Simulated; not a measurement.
## Single-point calculation of AlN

AlN (F-43m, 2 atoms in the cell), set up with DFT, b3pw, plane waves, PAW.

The structure was built on a prototype by a generator. The geometry comes from this level: r2SCAN.

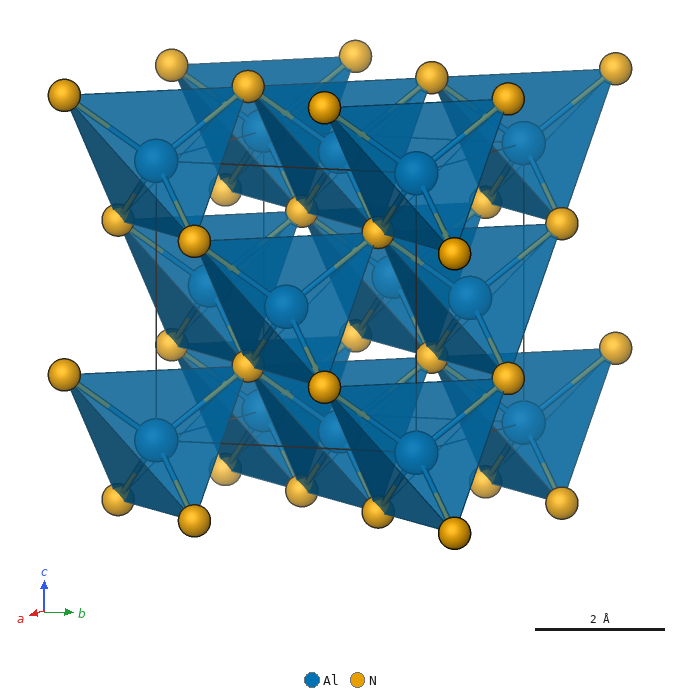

Figure 1. The input geometry (polyhedral view of the cell 4 times as large as that of the calculation, set on its symmetry axes, seen slightly off an axis; polyhedra are completed across the faces of the cell).

### The input
```yaml
crystal:
  lattice:
    - [0.0, 2.1848764127, 2.1848764127]
    - [2.1848764127, 0.0, 2.1848764127]
    - [2.1848764127, 2.1848764127, 0.0]
  atoms:
    - { symbol: Al, position: [0.0, 0.0, 0.0] }
    - { symbol: "N", position: [0.25, 0.25, 0.25] }
kpoints:
  mp_grid: { grid: [8, 8, 8] }
hamiltonian:
  xc: b3pw
scf:
  occupations: { method: fixed }
  n_extra_bands: 4
output:
  forces: true
  stress: true
  eigenvalues: true
```

Run as:
```bash
dft run input.yaml --threads 4 --pin off --max-ram 3686MiB --backend cpu --events-out ev --progress --plain --runs-dir out
```

### Log
```
Error: YAML parse error: error: line 12 column 7: hamiltonian.xc: unknown variant `b3pw`, expected one of `lda`, `lda-pw`, `pw92`, `pbe`, `pbesol`, `rpbe`, `revpbe`, `blyp`, `pbe0`, `revpbe0`, `b3lyp`, `b3lyp5`, `hse06`, `wpbeh`, `hiss`, `lc_wpbe`, `cam_b3lyp`, `hf`, `r2scan`, `r2scanh`, `r2scan0`, `r2scan50`
  --> <input>:12:7
   |
10 |   mp_grid: { grid: [8, 8, 8] }
11 | hamiltonian:
12 |   xc: b3pw
   |       ^ hamiltonian.xc: unknown variant `b3pw`, expected one of `lda`, `lda-pw`, `pw92`, `pbe`, `pbesol`, `rpbe`, `revpbe`, `blyp`, `pbe0`, `revpbe0`, `b3lyp`, `b3lyp5`, `hse06`, `wpbeh`, `hiss`, `lc_wpbe`, `cam_b3lyp`, `hf`, `r2scan`, `r2scanh`, `r2scan0`, `r2scan50`
13 | scf:
14 |   occupations: { method: fixed }
   |
```

### What the run reported

```tsv
quantity	value
outcome	refused by the program
space group (tolerance 0.01 Å)	F-43m (216)
hardware	4 CPU threads, shared host
```

### Diagnosis

Some settings of this run were drawn to be unusual or wrong. The program refused the input: “YAML parse error: error: line 12 column 7: hamiltonian.xc: unknown variant `b3pw`, expected one of `lda`, `lda-pw`, `pw92`, `pbe`, `pbesol`, `rpbe`, `revpbe`, `blyp`, `pbe0`, `revpbe0`, `b3lyp`, `b3lyp5`, `hse06`, `wpbeh`, `hiss`, `lc_wpbe`, `cam_b3lyp`, `hf`, `r2scan`, `r2scanh`, `r2scan0`, `r2scan50` --> …”

The run behind this (2 atoms in its input) lasted 0.02 s of wall time on 4 threads (processor not recorded). The program was a development build.
